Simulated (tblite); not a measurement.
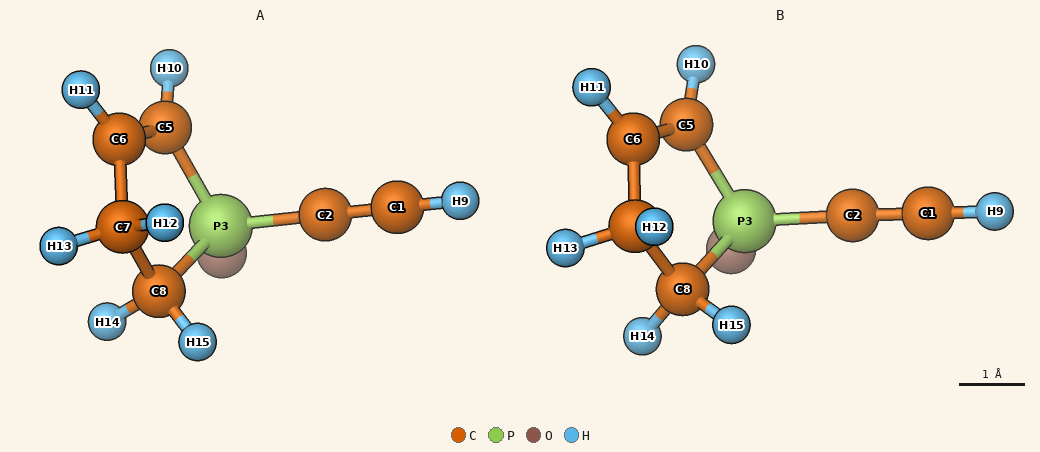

Two geometries of C6H7OP, drawn at one scale. One is the start of a relaxation, the other its converged end. The picture is a ball-and-stick view, seen at a tilt.

Theory: GFN2-xTB geometry optimisation, gas phase (tblite 0.8.0). 

### Which of the two is the end point?

Structure A is the relaxed one. Over 92 geometry steps the energy falls by 0.606 eV. An H atom moves most after the best rigid fit: 0.49 Å. By element the largest moves are H 0.49 Å, C 0.28 Å, O 0.23 Å, P 0.20 Å. Near-neighbour distances that change, for instance: C–C 1.465 → 1.529 Å, C–C 1.439 → 1.501 Å, C–P 1.730 → 1.778 Å, O–P 1.508 → 1.465 Å. Bond angles that change, for instance: C–P–C 112.6° → 104.3°, O–P–C 110.1° → 118.2°, C–C–C 116.0° → 108.3°.

Cost: the GFN2-xTB geometry optimisation behind this (15 atoms in its input) took 0.56 s on one thread of Arm Neoverse V1, with a peak memory of 0.18 GiB. The host was shared with other jobs, which can slow a run.
